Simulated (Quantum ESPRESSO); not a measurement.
# Band structure of SnSeS

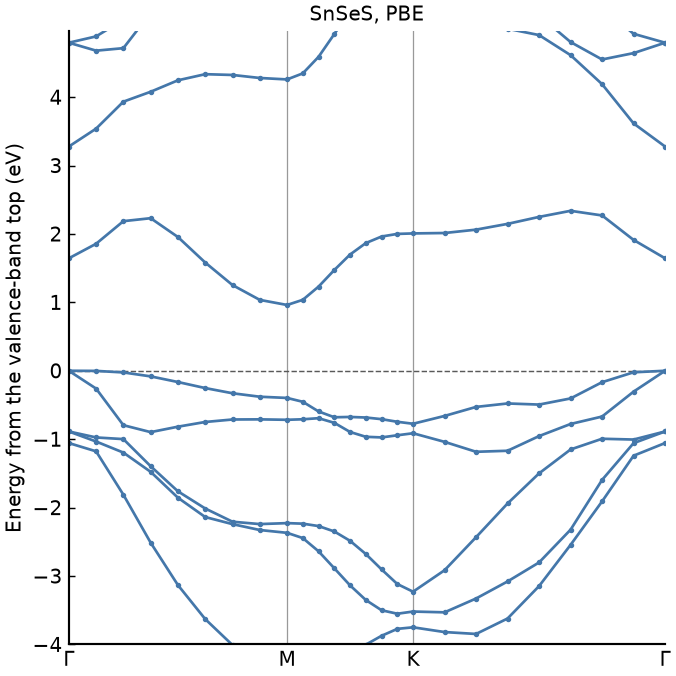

A single layer of SnSeS with a hexagonal cell, 3.1 Å from its lowest to its highest nuclei, a = 3.789 Å in the plane. These bands were computed with PBE in Quantum ESPRESSO (a plane-wave cutoff of 1415 eV). Dots are the computed points. Zero is the top of the valence band.

Along this path the valence-band top lies at Γ and the conduction-band bottom at M. The gap between them is 0.96 eV and indirect; the smallest vertical gap is 1.36 eV, at M. Gaps from PBE tend to fall short of measured ones, often by a third or more. Spin–orbit coupling is left out.

| point | highest filled (eV) | lowest empty (eV) | difference (eV) |
| --- | --- | --- | --- |
| Γ | 0.00 | 1.64 | 1.64 |
| M | −0.40 | 0.96 | 1.36 |
| K | −0.77 | 2.01 | 2.78 |

Wall times in the study that this comes from, which may hold more runs than are used here (Quantum ESPRESSO's pw.x, PBE, SnSeS, 3 atoms, cutoff 104 Ry), all on 8 MPI ranks of Arm Neoverse V1, shared host:

| run | k-mesh | wall time |
| --- | --- | --- |
| SCF | 9×9×1 | 34 s |
| bands at fixed density | – | 15 s |

Each time is that of one step. Some steps read the files of earlier runs, which need not all be listed here.

[This study's Quantum ESPRESSO runs used version 7.5.]
